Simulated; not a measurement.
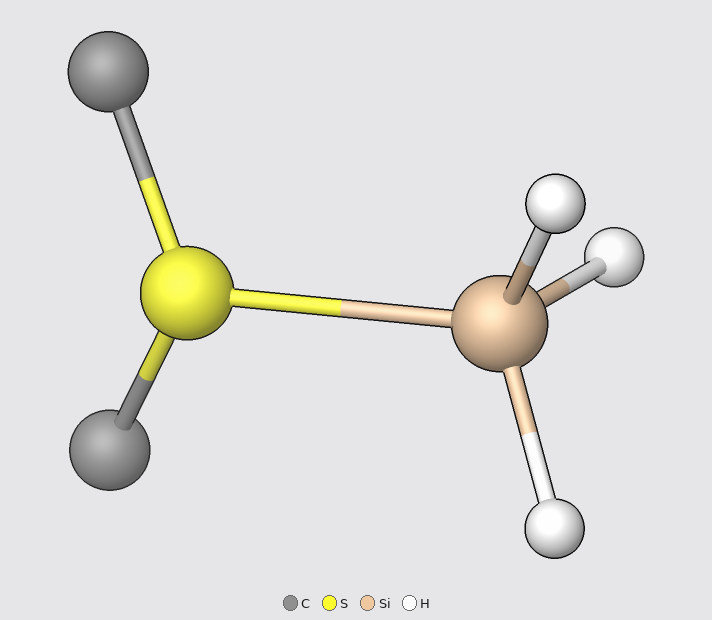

The species has charge −1 and is a spin singlet. The computed structure is the end point of a PBE0-D4/def2-TZVPD optimisation. No frequency run is at hand to confirm it as a minimum. Properties computed with RKS PBE0-D4/def2-TZVPPD.

What does the calculation give?

The species is C₂H₃SSi⁻.
- HOMO energy (Kohn–Sham orbital): −0.25 eV
- dispersion correction: −18.3 kJ/mol

Time and hardware: the PBE0-D4/def2-TZVPPD run behind this (7 atoms in its input) took 8 s on 2 threads of Arm Neoverse V2. The host was shared with other jobs. The program was a development build.
